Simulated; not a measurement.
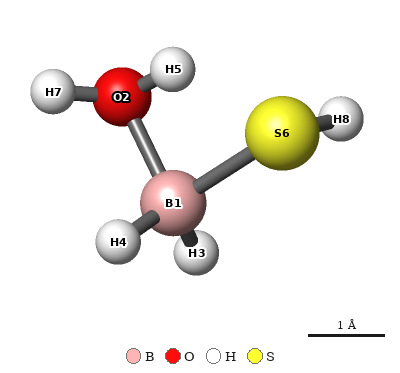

This is the input geometry for a relaxation of BH₅SO (started from a transition state, displaced along its imaginary mode). A ball-and-stick model, seen face on.

Level of theory: RKS PBE0-D4/def2-TZVP.

The input:
```yaml
crystal:
  periodic: [false, false, false]
  atoms:
    - {symbol: B, position_ang: [-0.558232, -0.282877, -0.310746]}
    - {symbol: O, position_ang: [0.772570, 0.596505, -0.642089]}
    - {symbol: H, position_ang: [-0.463733, -1.376430, -0.799653]}
    - {symbol: H, position_ang: [-1.529498, 0.374946, -0.604539]}
    - {symbol: H, position_ang: [0.803414, 0.677620, 0.275882]}
    - {symbol: S, position_ang: [-0.219094, -0.189105, 1.570609]}
    - {symbol: H, position_ang: [0.530525, 1.401610, -1.143866]}
    - {symbol: H, position_ang: [0.664047, -1.202369, 1.654403]}
basis:
  gaussian: {orbitals: def2-TZVP}
hamiltonian: {xc: pbe0, dispersion: d4}
relax: {f_tol: 0.005, max_steps: 200}
```

Command:
```bash
dft run in.yaml --threads 2 --pin off --events-out ev --progress --plain --max-ram 4352MiB
```

Where does the relaxation end?

Over 8 accepted moves (10 points after the start) the energy falls by 0.519 eV. The largest force component goes from 5.7 to 0.0026 eV/Å. The line search rejected the trial steps at points 4, 6 of the run, counted from 0. The atom that moves furthest after the best rigid fit is H5 (0.45 Å). By element the largest moves are H 0.45 Å, S 0.20 Å, O 0.11 Å, B 0.10 Å. Some distances before and after: H5–S6 1.864 → 2.481 Å, B1–O2 1.629 → 1.716 Å, O2–H5 0.922 → 0.973 Å, B1–S6 1.914 → 1.869 Å. Bond angles that change, for instance: B1–O2–H5 82.7° → 100.7°, O2–B1–S6 91.6° → 103.0°, H5–O2–H7 116.5° → 107.8°. The run took 17 s on 2 threads of Intel Xeon 6975P-C, on a shared host.

History of the run:

```tsv
step	E − E(0), eV	largest force component, eV/Å	note
0	0.0000	5.6900	
1	-0.3834	0.7940	
2	-0.4339	0.8359	
3	-0.4928	0.9652	
4	-0.4638	0.9325	rejected
5	-0.5166	0.1011	
6	-0.5101	0.1785	rejected
7	-0.5190	0.0632	
8	-0.5192	0.0361	
9	-0.5192	0.0066	
10	-0.5192	0.0026
```

Final geometry:

```xyz
8

B    -0.5573   -0.3120   -0.2137
O     0.7659    0.6439   -0.7427
H    -0.3871   -1.3525   -0.7761
H    -1.5076    0.3519   -0.5330
H     1.1114    0.9626    0.1092
S    -0.3499   -0.3270    1.6437
H     0.4416    1.4082   -1.2343
H     0.4830   -1.3751    1.7469
```

After the run, drawn alike:

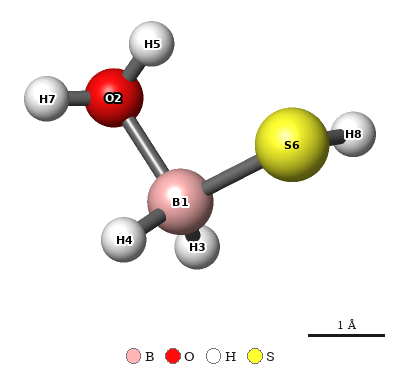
